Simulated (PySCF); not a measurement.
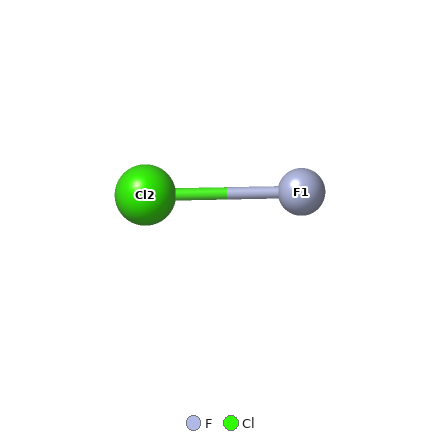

ClF. Vertical core-electron binding energies by ΔSCF (r2SCAN, pcX-2 on the ionised atom, pcseg-1 elsewhere, spin-free X2C; PySCF 2.14.0, at a PBE0-D3(BJ)/def2-SVP geometry (no frequency check)), gas phase, against the vacuum level. One atom of each kind was ionised; within a panel, areas follow the number of like atoms and 2j + 1 (2p levels are split by first-order spin-orbit coupling, an approximation), Gaussians of 1.0 eV full width. Only the regions named are shown.

Q: Predict the Cl 2p photoelectron lines.

A:
| level | atoms | binding energy (eV) |
| --- | --- | --- |
| Cl 2p1/2 | Cl2 | 210.9 |
| Cl 2p3/2 | Cl2 | 209.1 |

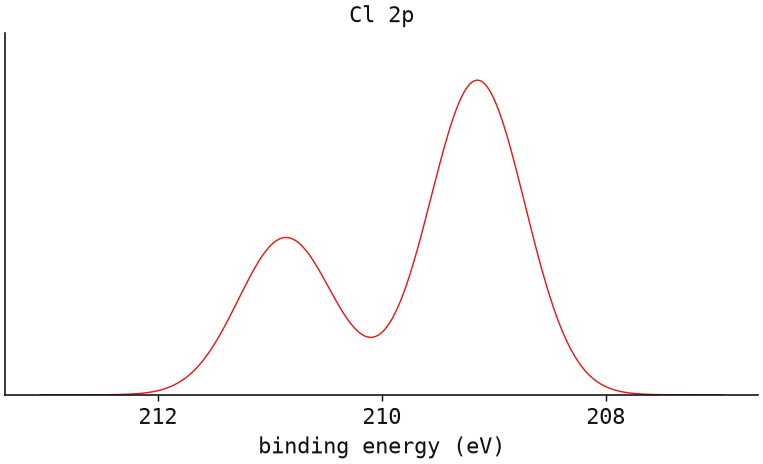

Time and hardware: the PySCF run behind this (2 atoms in its input) took 1.3 s of wall time on one thread of Intel Xeon 6975P-C, with a peak memory of 0.27 GiB. The host was shared, so the time is rough.
